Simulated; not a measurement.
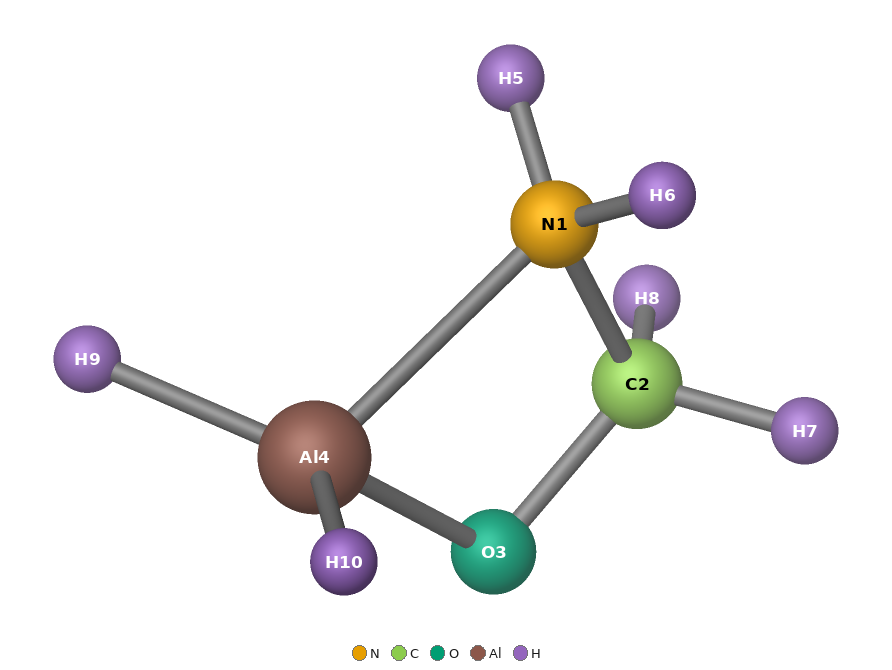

The computed structure is the end point of a PBE-D4/def2-SVP optimisation. No frequency run is at hand to confirm it as a minimum.

Give the bond lengths.

| bond | length (Å) |
| --- | --- |
| N1–C2 | 1.526 |
| N1–Al4 | 2.096 |
| N1–H5 | 1.029 |
| N1–H6 | 1.029 |
| C2–O3 | 1.373 |
| C2–H7 | 1.120 |
| C2–H8 | 1.120 |
| O3–Al4 | 1.815 |
| Al4–H9 | 1.605 |
| Al4–H10 | 1.605 |

Run time: the calculation behind this (10 atoms in its input) took 43 s of wall time on 2 threads of Arm Neoverse V2. The host was shared, and the program was a development build.
